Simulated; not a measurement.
# The band structure of honeycomb ZnO bilayer in an electric field

Honeycomb ZnO bilayer, with a = 3.333 Å in the plane. Calculated with the PBE functional (a plane-wave cutoff of 420 eV and 18 × 18 × 1 k-points). The field stands at right angles to the layer. Each panel has its zero at its own valence-band top.

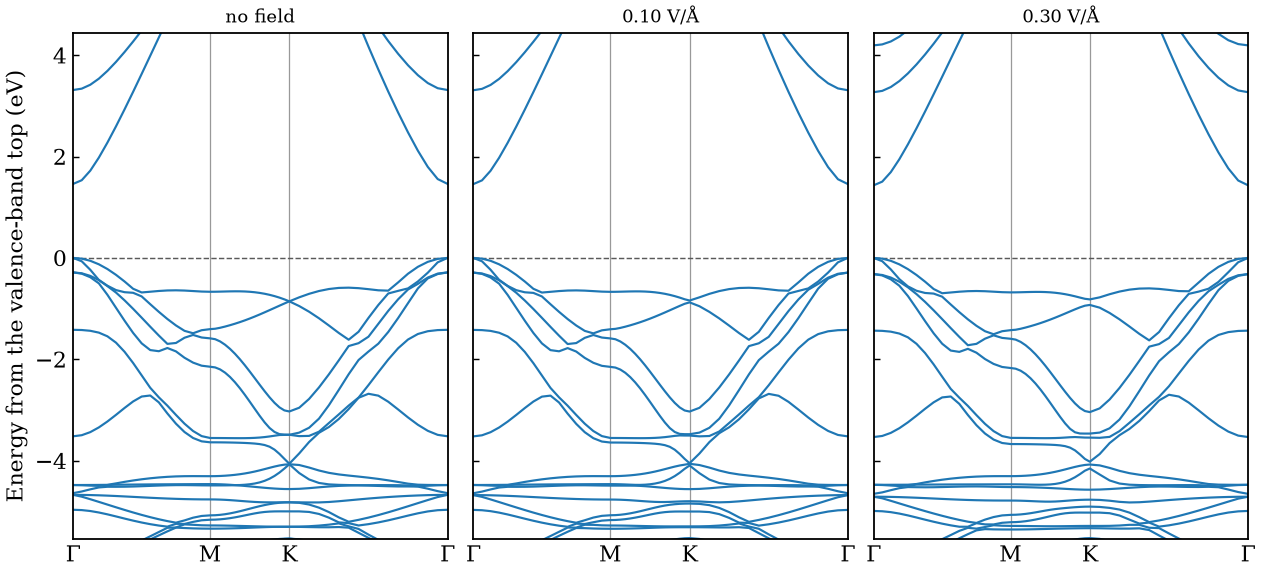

| field | gap on the path (eV) | smallest vertical gap (eV) | valence top | conduction bottom |
| --- | --- | --- | --- | --- |
| no field | 1.46 | 1.46 | Γ | Γ |
| 0.10 V/Å | 1.46 | 1.46 | Γ | Γ |
| 0.30 V/Å | 1.43 | 1.43 | Γ | Γ |

The gap on this path is largest with no field, 1.46 eV, and smallest with 0.30 V/Å, 1.43 eV. PBE as a rule gives too small a gap, so the measured one is probably larger.

What the underlying runs cost (PBE-D3(BJ), ZnO, 4 atoms, k-mesh 18×18×1, cutoff 420 eV), all on 2 threads of Arm Neoverse N1, shared host:

| run | runs | wall time |
| --- | --- | --- |
| SCF, bands and DOS | 1 | 25 s |
| SCF and bands | 2 | 28 s each |
